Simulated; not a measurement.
# Electron bands of 1T-SnSSe 3 layers

1T-SnSSe 3 layers; a = 3.751 Å in the plane. The bands below were calculated with the PBE functional (a plane-wave cutoff of 420 eV and 12 × 12 × 1 k-points). Zero is the top of the valence band.

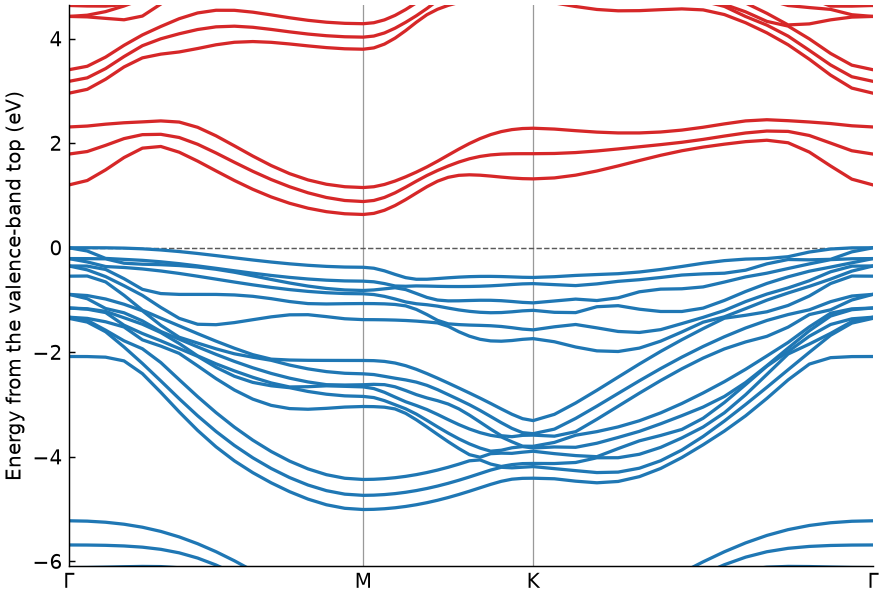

Along this path the valence-band top lies at Γ and the conduction-band bottom at M. The gap between them is 0.64 eV and indirect; the smallest vertical gap is 1.01 eV, at M. The top valence bands (15 of them) reach down to −5.0 eV. Spin–orbit coupling is left out.

| point | highest filled (eV) | lowest empty (eV) | difference (eV) |
| --- | --- | --- | --- |
| Γ | 0.00 | 1.20 | 1.20 |
| M | −0.37 | 0.64 | 1.01 |
| K | −0.57 | 1.32 | 1.89 |

Measured cost: 60 s on 4 threads of Intel Xeon at 2.50GHz (Skylake/Cascade Lake), shared host (SCF, bands and DOS, PBE-D3(BJ), SnSeS, 9 atoms, k-mesh 12×12×1, cutoff 420 eV).
